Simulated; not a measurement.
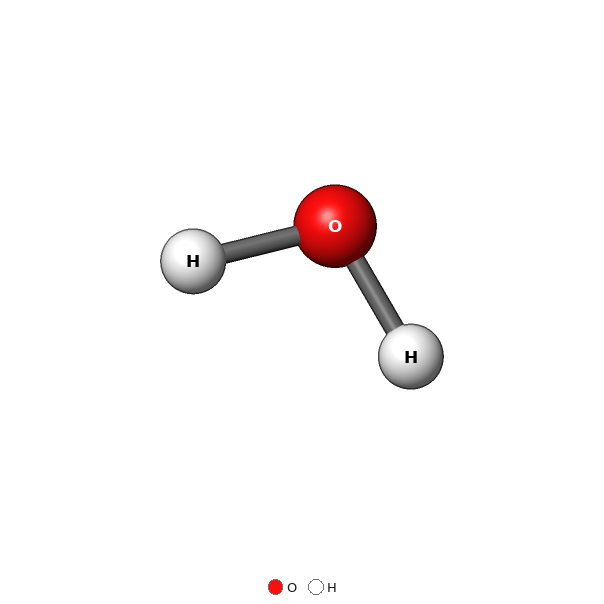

Sticks follow a distance rule. Harmonic vibrations computed with RKS PBE0-D4/def2-TZVP at a stationary point of the same level.

How many imaginary frequencies does it have?

Answer. A minimum: no imaginary frequency, and the lowest mode lies at 1623 cm⁻¹.

List the wavenumbers.

Answer. 3 modes: 1623, 3852, 3959 cm⁻¹.

Cost: the PBE0-D4/def2-TZVP vibrational analysis behind this (3 atoms in its input) took 1.7 s of wall time on 4 threads of Intel Xeon at 2.5 GHz. The host was shared, and the program was a development build.
